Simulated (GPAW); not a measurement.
# Eigenchannels: C chain with one Pt atom in line

The transmission of a C chain with one Pt atom in line is taken apart here into eigenchannels, independent ways through the junction (PBE in GPAW, DZP basis). They are numbered by size at each energy, so that one number can stand for different waves at different energies. The atoms stand where they were built, without relaxation. Spin–orbit coupling is left out. Both spins are treated alike.

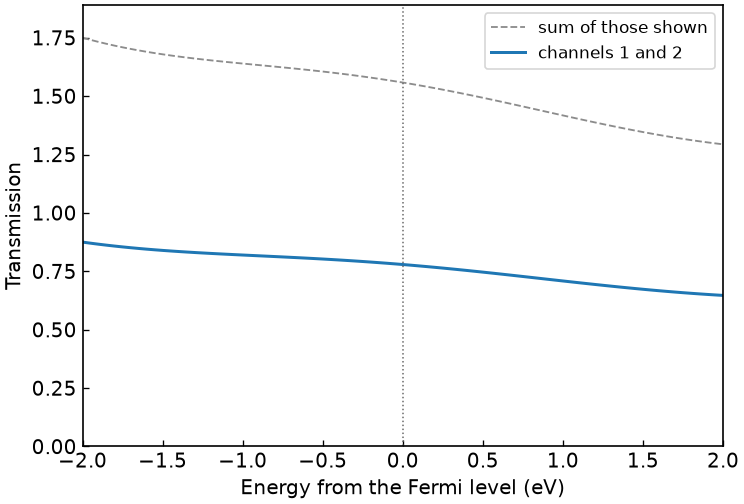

At the Fermi level channel 1, channel 2 and channel 3 pass 0.78, 0.78 and 0.00 of an electron wave for each spin. The leads are straight, evenly spaced chains, which a free chain of such atoms needn't be.

Values given without a source come from calculations.

The run (GPAW, transmission, PBE, LCAO, PtC12, 13 atoms, k-mesh 1×1×4, basis dzp, transverse mesh 1×1) took 24 s on 1 thread of Arm Neoverse V2, shared host.
